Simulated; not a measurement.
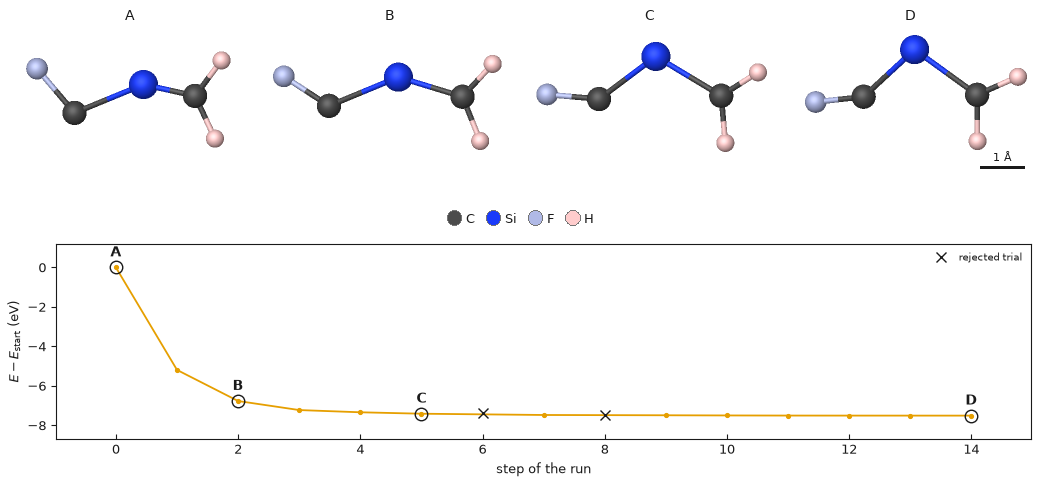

Frames of a relaxation of C2H2FSi (charge +1), marked on the history of the run. A ball-and-stick model, seen at a tilt.



Method: RKS PBE-D4/def2-SVP.

Input file:
```yaml
crystal:
  periodic: [false, false, false]
  atoms:
    - {symbol: C, position_ang: [-0.257110, 1.159869, 0.054269]}
    - {symbol: C, position_ang: [0.733674, -1.634017, -0.573020]}
    - {symbol: Si, position_ang: [-0.084845, -0.109976, 0.140599]}
    - {symbol: F, position_ang: [0.373903, -2.699824, 0.173385]}
    - {symbol: H, position_ang: [0.192930, 1.801936, -0.708293]}
    - {symbol: H, position_ang: [-0.902458, 1.648185, 0.796696]}
basis:
  gaussian: {orbitals: def2-SVP}
total_charge: 1
hamiltonian: {xc: pbe, dispersion: d4}
relax: {f_tol: 0.03, max_steps: 250}
```

Run as
```bash
dft run in.yaml --threads 2 --pin off --events-out ev --progress --plain --max-ram 4352MiB
```

> Describe the path.

The atom that moves furthest after the best rigid fit is Si3 (0.87 Å). Largest moves by element: Si 0.87 Å, F 0.81 Å, H 0.54 Å, C 0.46 Å. Among the contacts that change: C1–Si3 1.284 → 1.797 Å, C2–F4 1.350 → 1.237 Å, C2–Si3 1.871 → 1.790 Å, C1–H5 1.094 → 1.104 Å. Bond angles that change, for instance: C1–Si3–C2 147.0° → 102.6°, Si3–C2–F4 108.4° → 147.3°. The energy falls by 7.504 eV in 12 accepted moves (14 points after the start). The largest force component goes from 39 to 0.02 eV/Å. The line search rejected the trial steps at points 6, 8 of the run, counted from 0. From step 0 to 2: F4 moves most (0.38 Å), energy −6.765 eV. From step 2 to 5: Si3 moves most (0.49 Å), energy −0.643 eV. From step 5 to 14: F4 moves most (0.27 Å), energy −0.097 eV.

Run time: the run behind this (6 atoms in its input) took 13 s of wall time on 2 threads of Arm Neoverse V2. The host was shared, and the program was a development build.
